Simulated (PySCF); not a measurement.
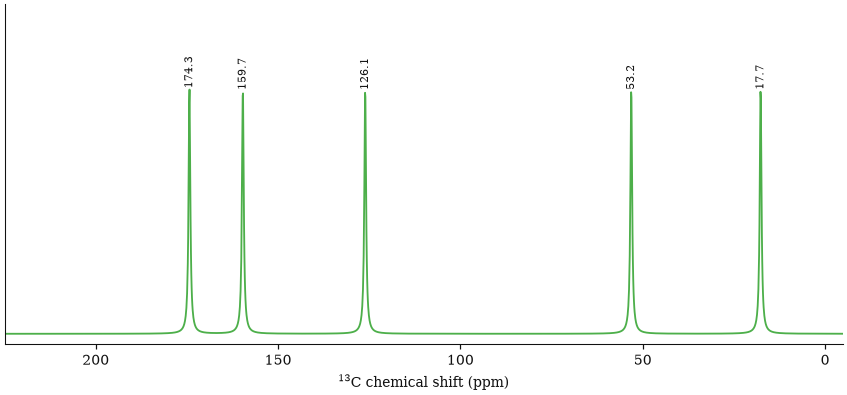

GIAO shifts, PBE0/pcSseg-1 with PySCF, at a GFN2-xTB geometry (no frequency check), against TMS for ¹³C computed at the same level. Gas phase, fully decoupled, line heights follow the number of nuclei, widths are arbitrary (no quadrupolar broadening); values of one conformer, averaged over methyl-type rotors and exact or near symmetry; other conformers aren't averaged in.

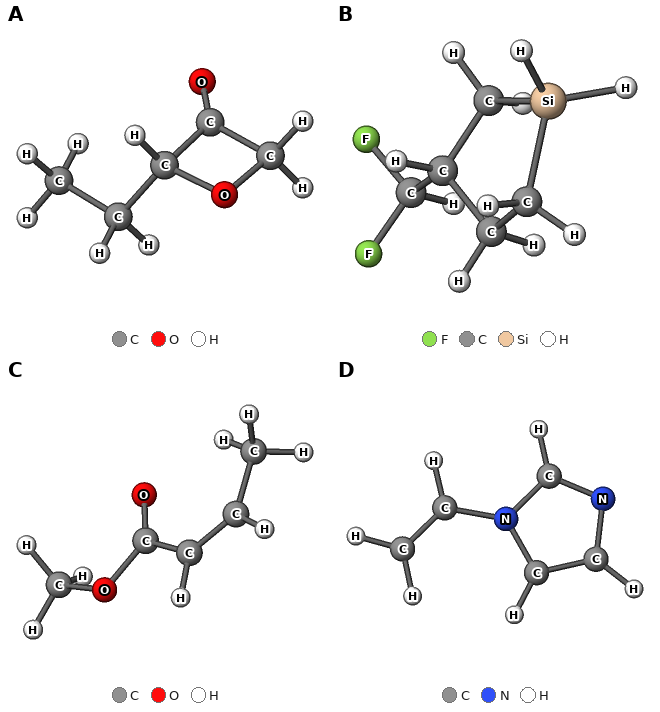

**Which molecule was computed? Choose among the lettered structures.**

Structure C, C₅H₈O₂, SMILES C/C=C\C(=O)OC. Its ¹³C signals: 174.3 (1 C), 159.7 (1 C), 126.1 (1 C), 53.2 (1 C), 17.7 (1 C) ppm.

Note: the tight-binding geometry is rougher than a DFT one and adds to the error.

Timing: 4 timed runs behind this (PBE0/pcSseg-1 NMR shielding; inputs of 13 to 18 atoms) took 16 to 30 s of wall time each, on one thread of AMD EPYC 7B13 or Arm Neoverse V1. The hosts were shared with other jobs.
